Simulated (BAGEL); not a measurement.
**PBE0/6-31G(d) (density fitting with qzvpp-jkfit, spherical functions) run of Si2H5SF (SMILES F[SiH2]S[SiH3])**

Aim: the energy change on altering one bond length of Si2H5SF at PBE0/6-31G* (density fitting with qzvpp-jkfit, spherical functions), from 2 runs. 

Program for the calculation: BAGEL 1.2.2.

3 further runs of the same task are left out: 1 that didn't finish, 2 set aside as unsound or not needed. Runs told in other sessions of the task aren't counted.

### 1 The molecule

Si2H5SF: 9 atoms, total charge 0, spin state singlet. As SMILES, `F[SiH2]S[SiH3]`. Geometry: relaxed at PBE0-D4/def2-TZVP. This is one conformer, not always the lowest.

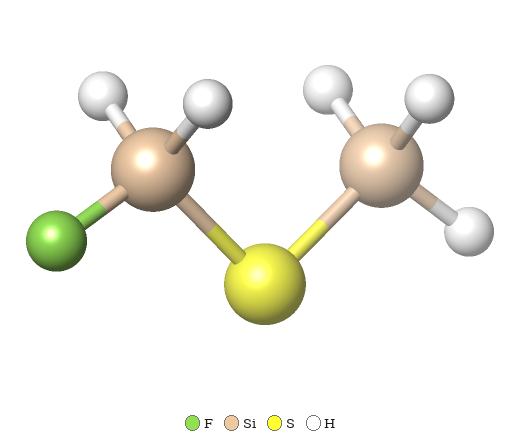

The structure, seen from a chosen angle (fluorine green, silicon light orange, sulfur yellow, hydrogen white).

### 2 The energy at PBE0/6-31G(d) (density fitting with qzvpp-jkfit, spherical functions)

calc.json

```json
{ "bagel" : [

{
  "title" : "molecule",
  "basis" : "6-31gs.json",
  "df_basis" : "qzvpp-jkfit",
  "angstrom" : "true",
  "geometry" : [
    { "atom" : "F", "xyz" : [   -1.923200,    2.383400,    0.314600 ] },
    { "atom" : "Si", "xyz" : [   -0.638900,    1.443100,    0.227100 ] },
    { "atom" : "S", "xyz" : [   -1.346200,   -0.510100,   -0.209900 ] },
    { "atom" : "Si", "xyz" : [    0.556000,   -1.492900,   -0.229500 ] },
    { "atom" : "H", "xyz" : [    0.237200,    1.952600,   -0.853000 ] },
    { "atom" : "H", "xyz" : [    0.057400,    1.482200,    1.533800 ] },
    { "atom" : "H", "xyz" : [    1.232200,   -1.364200,    1.086200 ] },
    { "atom" : "H", "xyz" : [    1.437100,   -0.921900,   -1.279500 ] },
    { "atom" : "H", "xyz" : [    0.262700,   -2.914700,   -0.521000 ] }
  ]
},
{ "title" : "ks", "xc_func" : "pbe0" },
{ "title" : "print", "file" : "orbitals.molden", "orbitals" : "true" }

]}
```

The basis set 6-31G* is read from a file made from the Basis Set Exchange's data (not shown).

Started as:

```sh
$ BAGEL_NUM_THREADS=1 BAGEL calc.json > calc.out
```

The log of the run:

```text
* using 1 threads per process

  ===============================================================
  ===============================================================

  *** Geometry ***

  { "atom" : "F", "xyz" : [     -3.634321,      4.503973,      0.594508 ] },
  { "atom" : "Si", "xyz" : [     -1.207346,      2.727064,      0.429157 ] },
  { "atom" : "S", "xyz" : [     -2.543949,     -0.963949,     -0.396654 ] },
  { "atom" : "Si", "xyz" : [      1.050688,     -2.821172,     -0.433692 ] },
  { "atom" : "H", "xyz" : [      0.448243,      3.689879,     -1.611936 ] },
  { "atom" : "H", "xyz" : [      0.108470,      2.800952,      2.898462 ] },
  { "atom" : "H", "xyz" : [      2.328521,     -2.577964,      2.052621 ] },
  { "atom" : "H", "xyz" : [      2.715725,     -1.742139,     -2.417905 ] },
  { "atom" : "H", "xyz" : [      0.496431,     -5.507985,     -0.984547 ] },

  Number of auxiliary basis functions:      551

  Since a DF basis is specified, we compute 2- and 3-index integrals:
    o Being stored without compression. Storage requirement is 0.027 GB

  Number of basis functions:       78
  Number of electrons      :       58

    * METHOD: MOLECULE                             0.33

  *** Kohn-Sham DFT ***

    * Removing 15769 points whose weight is below 1.00e-10
    * Grid points: 118385

  === Nuclear Repulsion ===
   282.7759411714

       - DIIS with orbital gradients will be used.

  === KS iteration (pbe0 / 6-31gs.json) ===
      0      -1044.74911666          0.12585024           0.44
      1      -1023.26450559          0.10653694           0.40
      2       -904.07067218          0.20730767           0.40
      3      -1055.19851825          0.14293889           0.39
      4      -1066.31414030          0.08221516           0.38
      5      -1077.67223368          0.05551822           0.38
      6      -1079.00817545          0.02875241           0.39
      7      -1079.31148261          0.02156888           0.39
      8      -1079.55288364          0.00605680           0.39
      9      -1079.57292158          0.00240167           0.39
     10      -1079.57581191          0.00083853           0.39
     11      -1079.57641244          0.00025079           0.38
     12      -1079.57645226          0.00002275           0.39
     13      -1079.57645263          0.00000787           0.39
     14      -1079.57645268          0.00000178           0.38
     15      -1079.57645268          0.00000023           0.39
     16      -1079.57645268          0.00000006           0.39
     17      -1079.57645268          0.00000004           0.39
     18      -1079.57645268          0.00000001           0.39
    * SCF iteration converged.

    * Permanent dipole moment:
           (   -0.922307,     0.200519,    -0.037367) a.u.

    * METHOD: KS                                   8.05

    * METHOD: PRINT                                0.02

  ===============================================================
```

Wall time 8.7 s (1 thread of Arm Neoverse V1, shared host); peak memory 0.48 GiB.

### 3 The distorted shape

calc.json

```json
{ "bagel" : [

{
  "title" : "molecule",
  "basis" : "6-31gs.json",
  "df_basis" : "qzvpp-jkfit",
  "angstrom" : true,
  "geometry" : [
    { "atom" : "F", "xyz" : [   -2.464165,    2.280439,   -0.737970 ] },
    { "atom" : "Si", "xyz" : [   -1.179865,    1.340139,   -0.825470 ] },
    { "atom" : "S", "xyz" : [   -1.887165,   -0.613061,   -1.262470 ] },
    { "atom" : "Si", "xyz" : [    0.015035,   -1.595861,   -1.282070 ] },
    { "atom" : "H", "xyz" : [   -0.303765,    1.849639,   -1.905570 ] },
    { "atom" : "H", "xyz" : [   -0.483565,    1.379239,    0.481230 ] },
    { "atom" : "H", "xyz" : [    1.232200,   -1.364200,    1.086200 ] },
    { "atom" : "H", "xyz" : [    0.896135,   -1.024861,   -2.332070 ] },
    { "atom" : "H", "xyz" : [   -0.278265,   -3.017661,   -1.573570 ] }
  ]
},
{ "title" : "ks", "xc_func" : "pbe0" },
{ "title" : "print", "file" : "orbitals.molden", "orbitals" : true }

]}
```

The basis set 6-31G* is read from a file made from the Basis Set Exchange's data (not shown).

Started as:

```sh
$ BAGEL_NUM_THREADS=1 BAGEL calc.json > calc.out
```

The log of the run:

```text
* using 1 threads per process

  ===============================================================
  ===============================================================

  *** Geometry ***

  { "atom" : "F", "xyz" : [     -4.656597,      4.309405,     -1.394561 ] },
  { "atom" : "Si", "xyz" : [     -2.229622,      2.532496,     -1.559912 ] },
  { "atom" : "S", "xyz" : [     -3.566225,     -1.158517,     -2.385723 ] },
  { "atom" : "Si", "xyz" : [      0.028412,     -3.015740,     -2.422761 ] },
  { "atom" : "H", "xyz" : [     -0.574033,      3.495311,     -3.601005 ] },
  { "atom" : "H", "xyz" : [     -0.913805,      2.606384,      0.909393 ] },
  { "atom" : "H", "xyz" : [      2.328521,     -2.577964,      2.052621 ] },
  { "atom" : "H", "xyz" : [      1.693450,     -1.936707,     -4.406974 ] },
  { "atom" : "H", "xyz" : [     -0.525845,     -5.702553,     -2.973616 ] },

  Number of auxiliary basis functions:      551

  Since a DF basis is specified, we compute 2- and 3-index integrals:
    o Being stored without compression. Storage requirement is 0.027 GB

  Number of basis functions:       78
  Number of electrons      :       58

    * METHOD: MOLECULE                             0.32

  *** Kohn-Sham DFT ***

    * Removing 15019 points whose weight is below 1.00e-10
    * Grid points: 119135

  === Nuclear Repulsion ===
   279.3001720570

       - DIIS with orbital gradients will be used.

  === KS iteration (pbe0 / 6-31gs.json) ===
      0      -1044.89243239          0.12672618           0.42
      1      -1024.83606771          0.10384414           0.39
      2       -906.36122586          0.20550450           0.40
      3      -1055.77588252          0.14208501           0.40
      4      -1067.57936810          0.08942911           0.40
      5      -1074.65551709          0.07028460           0.40
      6      -1076.59187492          0.05157952           0.39
      7      -1054.27389987          0.12357627           0.39
      8      -1079.04836635          0.01952022           0.39
      9      -1078.99279398          0.02031092           0.38
     10      -1079.45509734          0.00151322           0.39
     11      -1079.45608401          0.00133724           0.39
     12      -1079.45696481          0.00052591           0.39
     13      -1079.45725337          0.00012866           0.39
     14      -1079.45726325          0.00007581           0.39
     15      -1079.45726846          0.00000854           0.38
     16      -1079.45726851          0.00000393           0.40
     17      -1079.45726852          0.00000177           0.40
     18      -1079.45726853          0.00000070           0.39
     19      -1079.45726853          0.00000029           0.39
     20      -1079.45726853          0.00000018           0.38
     21      -1079.45726853          0.00000003           0.39
     22      -1079.45726853          0.00000001           0.41
    * SCF iteration converged.

    * Permanent dipole moment:
           (   -0.485014,     0.100579,     0.523093) a.u.

    * METHOD: KS                                   9.64

    * METHOD: PRINT                                0.02

  ===============================================================
```

Wall time 10 s (1 thread of Arm Neoverse V1, shared host); peak memory 0.48 GiB.

### 4 Results

At PBE0/6-31G* (density fitting with qzvpp-jkfit, spherical functions):

| quantity | value |
| --- | --- |
| first shape: total energy | -1079.57645 Eh |
| first shape: dipole moment | 2.40 D |
| first shape: HOMO energy | -7.64 eV |
| first shape: LUMO energy | -0.32 eV |
| first shape: HOMO–LUMO gap | 7.32 eV |
| distorted shape: total energy | -1079.45727 Eh |
| distorted shape: dipole moment | 1.83 D |
| distorted shape: HOMO energy | -7.14 eV |
| distorted shape: LUMO energy | -2.85 eV |
| distorted shape: HOMO–LUMO gap | 4.28 eV |
| energy change with the Si4–H7 bond stretched from 1.485 to 2.673 Å | 3.243 eV |

In words: With the Si4–H7 bond stretched from 1.485 to 2.673 Å the energy rises by 3.24 eV (75 kcal/mol). The first shape isn't relaxed at this level, so the change isn't measured from a minimum. A restricted reference can't describe the breaking bond well at this length.
